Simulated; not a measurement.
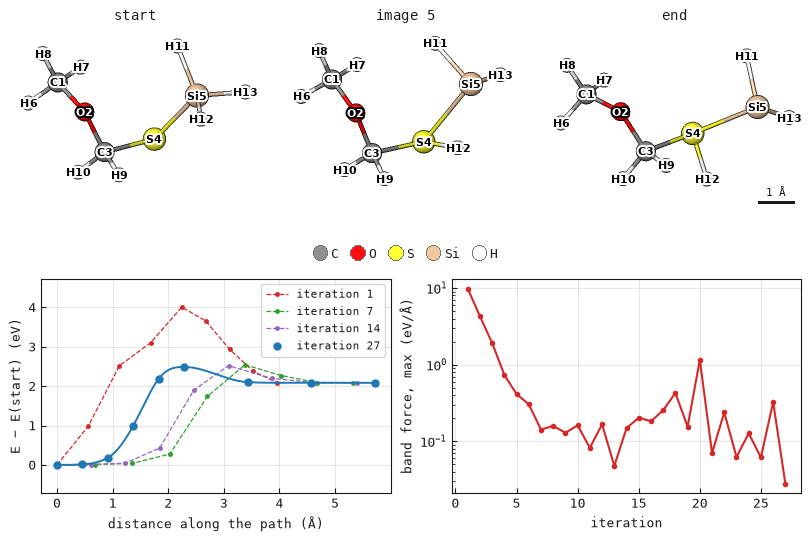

A nudged-elastic-band calculation for C₂H₈OSSi. Images are numbered from 0 (start) to 8 (end). The plot follows the band through its iterations. The picture is a ball-and-stick view, seen face on.

Method: UKS PBE-D4/6-31G* in the program. Settings: 7 movable images; climbing image; force threshold 0.05 eV/Å; iteration limit 60; starting path through a guess of the saddle point.

Q: Did the band converge, and can the barrier be trusted?

A: The result is final at these settings. The band converged in 27 iterations. The largest component of the band force went from 9.9 to 0.028 eV/Å. The climbing image converged on the top of the path. Its vibrational analysis gives one imaginary mode (353i cm⁻¹), as a transition state must have. The first iteration put the highest image at 4.00 eV. The highest point, image 5, lies 2.49 eV above the start and 0.40 eV above the end; the end is at +2.08 eV relative to the start.

Wall time of the runs: PBE-D4/6-31G* vibrational analysis, 83 s; PBE-D4/6-31G* path search (13 atoms), 5.7 min. They ran on 2 threads of Intel Xeon Gold 6455B (Sapphire Rapids). This isn't a like-for-like benchmark. The hosts were shared with other jobs. The program was a development build.
